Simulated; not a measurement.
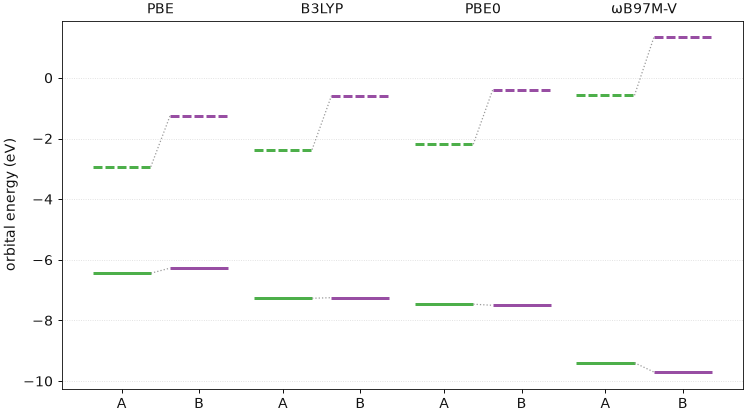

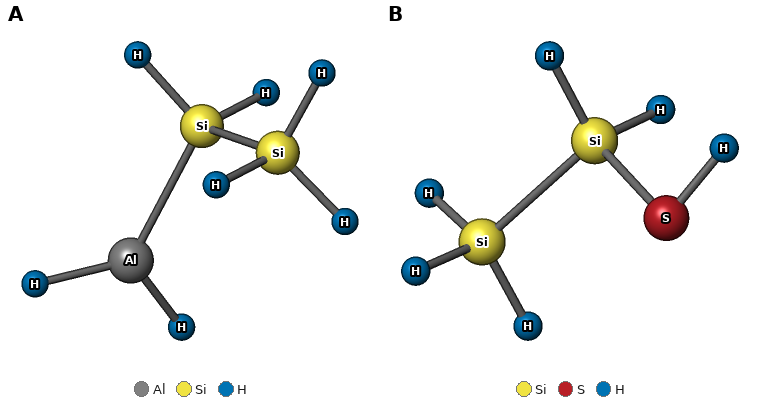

One change: A, AlSi₂H₇ (SMILES [AlH2][SiH2][SiH3]), becomes B, Si₂H₆S (SMILES [SiH3][SiH2]S). AlH₂ on Si is replaced by SH. HOMO (solid) and LUMO (dashed) computed in def2-TZVPP at PBE0-D4/def2-TZVP geometries, both minima by their frequencies, gas phase. Empty levels above zero depend strongly on the basis.

Question: What does the change do to HOMO and LUMO?

Answer: PBE: the HOMO rises by 0.17 eV, the LUMO rises by 1.69 eV, and the separation goes from 3.51 to 5.03 eV. B3LYP: the HOMO rises by 0.02 eV, the LUMO rises by 1.77 eV, and the separation goes from 4.90 to 6.66 eV. PBE0: the HOMO falls by 0.04 eV, the LUMO rises by 1.79 eV, and the separation goes from 5.27 to 7.10 eV. ωB97M-V: the HOMO falls by 0.31 eV, the LUMO rises by 1.91 eV, and the separation goes from 8.82 to 11.04 eV.

Question: Do the functionals agree on the effect?

Answer: Not on every direction; the HOMO shift lies between −0.31 and 0.17 eV and the LUMO shift between 1.69 and 1.91 eV, while the separations themselves differ by up to 6.0 eV between functionals.
